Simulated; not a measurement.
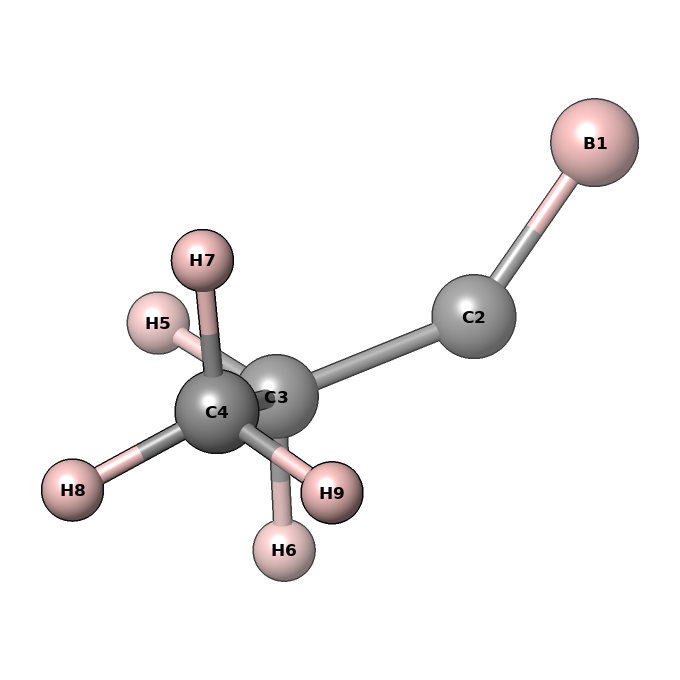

C3 lies behind C4. The molecule seen a little off the C4–C3 bond, C4 in front. Atoms fade into the background with distance from the viewer. The computed structure is the end point of a PBE0-D4/def2-TZVP optimisation. No frequency run is at hand to confirm it as a minimum.

> What is the torsion angle H7–C4–C3–C2? The sign is positive where the front bond must turn clockwise to cover the back bond.

67°, synclinal (gauche). The bonds about C4–C3 are staggered.

The PBE0-D4/def2-TZVP run behind this (9 atoms in its input) took 32 s of wall time on 2 threads of Arm Neoverse V1. The host was shared with other jobs. The program was a development build.
